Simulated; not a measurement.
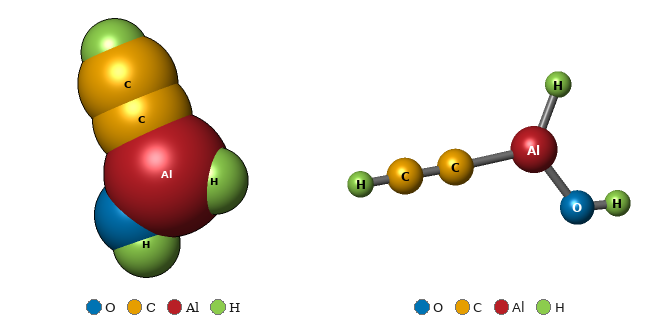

The picture comes from a calculation with the program.

Two views of one molecule.

Give the formula.

C₂H₃AlO, 7 atoms: 2 carbon, 3 hydrogen, 1 aluminium and 1 oxygen.

How many sets of symmetry-equivalent atoms are there?

7: 1 O, 1 C, 1 C, 1 Al, 1 H, 1 H, 1 H.

What is the point group of this geometry?

Cs.

Count the bonded pairs by element.

1 C–C, 1 O–H, 1 Al–O, 1 C–Al, 1 C–H, 1 Al–H. Sticks follow a distance rule.

Run time: the PBE0-D4/def2-TZVP run behind this (7 atoms in its input) took 3.7 min of wall time on 2 threads of Arm Neoverse V1. The host was shared with other jobs. The program was a development build.
